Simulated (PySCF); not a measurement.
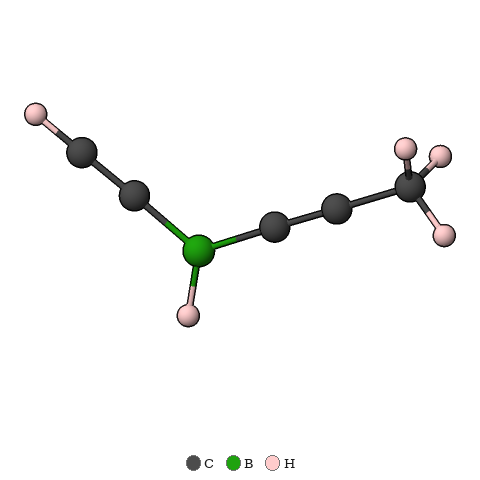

Geometry used (C₅H₅B, SMILES C#CBC#CC).

Simulated rotational absorption lines between 2 and 20 GHz at 1.5 K: rigid rotor with the equilibrium constants and dipole of one optimised conformer (PBE0-D3(BJ)/def2-SVP, PySCF), commonest isotopes; no centrifugal distortion, hyperfine structure, internal rotation or nuclear-spin weights; lines within 1 MHz of each other are summed.

What are the rotational constants, and what kind of rotor is it?

Rotational constants A, B, C = 16.11, 1.346, 1.252 GHz; Ray's κ = −0.99, a near-prolate asymmetric top.

Which dipole components drive the lines?

|μa|, |μb|, |μc| = 1.47, 1.29, 0.04 D; a-type lines carry 59 % of the intensity in this range.

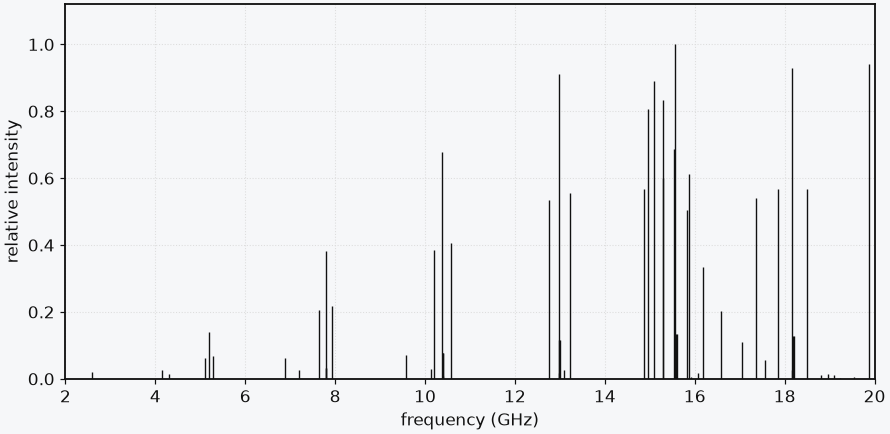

Known limits of this run: coarse grid, loose stop and no frequency check, small forces are noise and the end may be a saddle.

Timing: the PBE0-D3(BJ)/def2-SVP geometry optimisation behind this (11 atoms in its input) took 23 s (wall time) on one thread of Arm Neoverse V1, with a peak memory of 0.42 GiB. The host was shared with other jobs, which can slow a run.
